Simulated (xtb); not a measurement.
**Geometry relaxation of GeH₂F₂ (part 1 of 2)**

GeH₂F₂, computed with GFN2-xTB (xtb 6.7.1 later snapshot).

The geometry comes from this level: PBE0-D4/def2-TZVP.

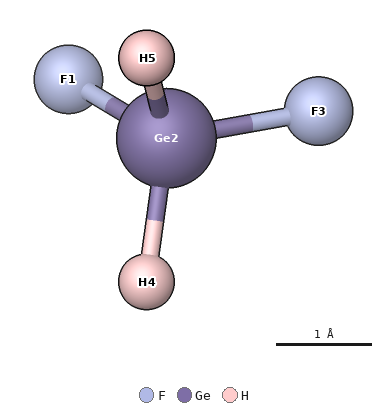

The input geometry (ball-and-stick view, seen at a tilt; atoms are numbered from 1 in the order of the input). Sticks mark near contacts.

Input file (input.xyz):
```
5

F     -0.57260     0.22850     1.52580
Ge     0.10300    -0.07130    -0.03220
F     -0.97450     0.69420    -1.13970
H      0.04730    -1.57620    -0.28670
H      1.44660     0.65100    -0.10860
```

Hardware: 1 thread of Arm Neoverse V1, 24 GiB of memory available, shared host.

Launched with:
```bash
xtb input.xyz --gfn 2 --opt vtight > xtb.out 2> xtb.err
```

The program's output:
```
* xtb version 6.7.1
   ID    Z sym.   atoms
    1    9 F      1, 3
    2   32 Ge     2
    3    1 H      4, 5

           -------------------------------------------------
          |                Calculation Setup                |
           -------------------------------------------------

          program call               : xtb input.xyz --gfn 2 --opt vtight
          coordinate file            : input.xyz
          omp threads                :                     1

           -------------------------------------------------
          |                 G F N 2 - x T B                 |
           -------------------------------------------------

      * Hamiltonian:
        H0-scaling (s, p, d)           1.850000    2.230000    2.230000
        zeta-weighting                 0.500000
      * Dispersion:
        s8                             2.700000
        a1                             0.520000
        a2                             5.000000
        s9                             5.000000
      * Repulsion:
        kExp                           1.500000    1.000000
        rExp                           1.000000
      * Coulomb:
        alpha                          2.000000
        third order                    shell-resolved
        anisotropic                    true
        a3                             3.000000
        a5                             4.000000
        cn-shift                       1.200000
        cn-exp                         4.000000
        max-rad                        5.000000

          ...................................................
          :                      SETUP                      :
          :.................................................:
          :  # basis functions                  20          :
          :  # atomic orbitals                  19          :
          :  # shells                            9          :
          :  # electrons                        20          :
          :  max. iterations                   250          :
          :  Hamiltonian                  GFN2-xTB          :
          :  restarted?                      false          :
          :  GBSA solvation                  false          :
          :  PC potential                    false          :
          :  electronic temp.          300.0000000     K    :
          :  accuracy                    1.0000000          :
          :  -> integral cutoff          0.2500000E+02      :
          :  -> integral neglect         0.1000000E-07      :
          :  -> SCF convergence          0.1000000E-05 Eh   :
          :  -> wf. convergence          0.1000000E-03 e    :
          :  Broyden damping             0.4000000          :
          :  net charge                          0          :
          :  unpaired electrons                  0          :
          ...................................................

 iter      E             dE          RMSdq      gap      omega  full diag
   1    -12.3198907 -0.123199E+02  0.541E+00    6.68       0.0  T
   2    -12.3649178 -0.450271E-01  0.858E+00    9.20       1.0  T
   3    -12.4805776 -0.115660E+00  0.568E+00    8.57       1.0  T
   4    -12.5080269 -0.274493E-01  0.842E-01    8.29       1.0  T
   5    -12.5110881 -0.306118E-02  0.835E-01    8.04       1.0  T
   6    -12.5115416 -0.453489E-03  0.174E-01    8.09       1.0  T
   7    -12.5115522 -0.106265E-04  0.566E-02    8.09       1.0  T
   8    -12.5115562 -0.403401E-05  0.479E-03    8.09       9.3  T
   9    -12.5115563 -0.387528E-07  0.873E-04    8.09      51.2  T
  10    -12.5115563 -0.335076E-08  0.433E-04    8.09     103.4  T

   *** convergence criteria satisfied after 10 iterations ***

         #    Occupation            Energy/Eh            Energy/eV
      -------------------------------------------------------------
         1        2.0000           -0.8230514             -22.3964
       ...           ...                  ...                  ...
         4        2.0000           -0.5278628             -14.3639
         5        2.0000           -0.5251570             -14.2902
         6        2.0000           -0.5250075             -14.2862
         7        2.0000           -0.5097129             -13.8700
         8        2.0000           -0.5023549             -13.6698
         9        2.0000           -0.4997592             -13.5991
        10        2.0000           -0.4719234             -12.8417 (HOMO)
        11                         -0.1746696              -4.7530 (LUMO)
        12                         -0.1546074              -4.2071
        13                         -0.1049364              -2.8555
        14                         -0.0984119              -2.6779
        15                         -0.0028223              -0.0768
       ...                                ...                  ...
        19                          0.8599223              23.3997
      -------------------------------------------------------------
                  HL-Gap            0.2972537 Eh            8.0887 eV
             Fermi-level           -0.3232965 Eh           -8.7973 eV

 SCC (total)                   0 d,  0 h,  0 min,  0.003 sec
 SCC setup                      ...        0 min,  0.000 sec (  2.952%)
 Dispersion                     ...        0 min,  0.000 sec (  1.021%)
 classical contributions        ...        0 min,  0.000 sec (  0.215%)
 integral evaluation            ...        0 min,  0.000 sec ( 12.230%)
 iterations                     ...        0 min,  0.002 sec ( 59.974%)
 molecular gradient             ...        0 min,  0.000 sec ( 17.310%)
 printout                       ...        0 min,  0.000 sec (  5.100%)

         :::::::::::::::::::::::::::::::::::::::::::::::::::::
         ::                     SUMMARY                     ::
         :::::::::::::::::::::::::::::::::::::::::::::::::::::
         :: total energy             -12.494120638423 Eh    ::
         :: gradient norm              0.018056875963 Eh/a0 ::
         :: HOMO-LUMO gap              8.088686094987 eV    ::
         ::.................................................::
         :: SCC energy               -12.511556124462 Eh    ::
         :: -> isotropic ES            0.012759346611 Eh    ::
         :: -> anisotropic ES          0.000516058265 Eh    ::
         :: -> anisotropic XC         -0.001096707836 Eh    ::
         :: -> dispersion             -0.001488414815 Eh    ::
         :: repulsion energy           0.017435486039 Eh    ::
         :: add. restraining           0.000000000000 Eh    ::
         :: total charge              -0.000000000000 e     ::
         :::::::::::::::::::::::::::::::::::::::::::::::::::::

      -----------------------------------------------------------
     |                   =====================                   |
     |                        A N C O P T                        |
     |                   =====================                   |
     |               Approximate Normal Coordinate               |
     |                Rational Function Optimizer                |
      -----------------------------------------------------------

          ...................................................
          :                      SETUP                      :
          :.................................................:
          :   optimization level         verytight          :
          :   max. optcycles                   200          :
          :   ANC micro-cycles                  20          :
          :   degrees of freedom                 9          :
          :.................................................:
          :   RF solver                   davidson          :
          :   write xtbopt.log                true          :
          :   linear?                        false          :
          :   energy convergence         0.1000000E-06 Eh   :
          :   grad. convergence          0.2000000E-03 Eh/α :
          :   maximum RF displ.          1.0000000          :
          :   Hlow (freq-cutoff)         0.1000000E-01      :
          :   Hmax (freq-cutoff)         5.0000000          :
          :   S6 in model hess.         20.0000000          :
          ...................................................

generating ANC from exact Hessian ...
Using Lindh-Hessian (1995)
 Shifting diagonal of input Hessian by    0.0000000000000000
 Lowest  eigenvalues of input Hessian
    0.000000    0.000000    0.000000    0.000000    0.000000    0.000000
    0.018028    0.025964    0.034959    0.035017    0.066690    0.236727
    0.494207    0.996155    1.201016
 Highest eigenvalues
    0.035017    0.066690    0.236727    0.494207    0.996155    1.201016

........................................................................
.............................. CYCLE    1 ..............................
........................................................................

 iter      E             dE          RMSdq      gap      omega  full diag
   1    -12.5115563 -0.125116E+02  0.414E-05    8.09       0.0  T
   2    -12.5115563 -0.513367E-12  0.731E-06    8.09    6115.7  T
   3    -12.5115563 -0.675016E-13  0.678E-06    8.09    6594.7  T
     SCC iter.                  ...        0 min,  0.001 sec
     gradient                   ...        0 min,  0.000 sec
 * total energy  :   -12.4941206 Eh     change       -0.7438494E-10 Eh
   gradient norm :     0.0180553 Eh/α   predicted     0.0000000E+00 (-100.00%)
   displ. norm   :     0.2097512 α      lambda       -0.1884929E-02
   maximum displ.:     0.1963115 α      in ANC's #1, #6, #5, ...

........................................................................
.............................. CYCLE    2 ..............................
........................................................................

 iter      E             dE          RMSdq      gap      omega  full diag
   1    -12.5143710 -0.125144E+02  0.117E+00    7.49       0.0  T
   2    -12.5144095 -0.385494E-04  0.646E-01    7.46       1.0  T
   3    -12.5143463  0.631591E-04  0.208E-01    7.49       1.0  T
   4    -12.5143857 -0.393088E-04  0.130E-01    7.45       1.0  T
   5    -12.5144259 -0.402224E-04  0.529E-03    7.46       8.5  T
   6    -12.5144259 -0.662567E-08  0.150E-03    7.46      29.8  T
   7    -12.5144259 -0.157014E-08  0.262E-04    7.46     170.9  T
   8    -12.5144259 -0.178666E-10  0.119E-05    7.46    3768.8  T
     SCC iter.                  ...        0 min,  0.001 sec
     gradient                   ...        0 min,  0.000 sec
 * total energy  :   -12.4950619 Eh     change       -0.9412830E-03 Eh
   gradient norm :     0.0080054 Eh/α   predicted    -0.9839272E-03 (   4.53%)
   displ. norm   :     0.0786065 α      lambda       -0.4783155E-03
   maximum displ.:     0.0624248 α      in ANC's #1, #6, #8, ...

........................................................................
.............................. CYCLE    3 ..............................
........................................................................

 iter      E             dE          RMSdq      gap      omega  full diag
   1    -12.5170599 -0.125171E+02  0.414E-01    7.74       0.0  T
   2    -12.5170607 -0.846216E-06  0.264E-01    7.74       1.0  T
   3    -12.5170549  0.586018E-05  0.412E-02    7.75       1.1  T
   4    -12.5170613 -0.645183E-05  0.116E-02    7.74       3.9  T
   5    -12.5170615 -0.200956E-06  0.378E-03    7.74      11.8  T
   6    -12.5170615 -0.162502E-07  0.791E-04    7.74      56.5  T
   7    -12.5170615 -0.754763E-09  0.164E-04    7.74     272.5  T
     SCC iter.                  ...        0 min,  0.001 sec
     gradient                   ...        0 min,  0.000 sec
 * total energy  :   -12.4952696 Eh     change       -0.2076700E-03 Eh
   gradient norm :     0.0022004 Eh/α   predicted    -0.2406369E-03 (  15.87%)
   displ. norm   :     0.0104786 α      lambda       -0.1705571E-04
   maximum displ.:     0.0075256 α      in ANC's #5, #6, #8, ...

........................................................................
.............................. CYCLE    4 ..............................
........................................................................

 iter      E             dE          RMSdq      gap      omega  full diag
   1    -12.5166747 -0.125167E+02  0.632E-02    7.72       0.0  T
   2    -12.5166748 -0.803779E-07  0.445E-02    7.73       1.0  T
   3    -12.5166741  0.667265E-06  0.134E-02    7.72       3.3  T
   4    -12.5166748 -0.645709E-06  0.574E-03    7.73       7.8  T
   5    -12.5166749 -0.753045E-07  0.555E-04    7.72      80.6  T
   6    -12.5166749 -0.190433E-09  0.538E-05    7.72     831.8  T
     SCC iter.                  ...        0 min,  0.001 sec
     gradient                   ...        0 min,  0.000 sec
 * total energy  :   -12.4952796 Eh     change       -0.9964938E-05 Eh
   gradient norm :     0.0007826 Eh/α   predicted    -0.8528089E-05 ( -14.42%)
   displ. norm   :     0.0126875 α      lambda       -0.3387655E-05
   maximum displ.:     0.0110378 α      in ANC's #5, #1, #8, ...

........................................................................
.............................. CYCLE    5 ..............................
........................................................................

 iter      E             dE          RMSdq      gap      omega  full diag
   1    -12.5166384 -0.125166E+02  0.114E-01    7.73       0.0  T
   2    -12.5166384 -0.321285E-07  0.705E-02    7.73       1.0  T
   3    -12.5166383  0.823052E-07  0.395E-03    7.73      11.3  T
   4    -12.5166384 -0.604445E-07  0.363E-03    7.73      12.3  T
   5    -12.5166384 -0.319199E-07  0.568E-05    7.73     788.0  T
   6    -12.5166384 -0.959233E-13  0.289E-05    7.73    1547.9  T
     SCC iter.                  ...        0 min,  0.001 sec
     gradient                   ...        0 min,  0.000 sec
 * total energy  :   -12.4952826 Eh     change       -0.3000834E-05 Eh
   gradient norm :     0.0004310 Eh/α   predicted    -0.1692226E-05 ( -43.61%)
   displ. norm   :     0.0048488 α      lambda       -0.7434210E-06
   maximum displ.:     0.0032320 α      in ANC's #5, #1, #6, ...

........................................................................
.............................. CYCLE    6 ..............................
........................................................................
```

Run time: the xtb run behind this (5 atoms in its input) needed 0.04 s on one thread of Arm Neoverse V1. The machine was shared, so the time is rough.
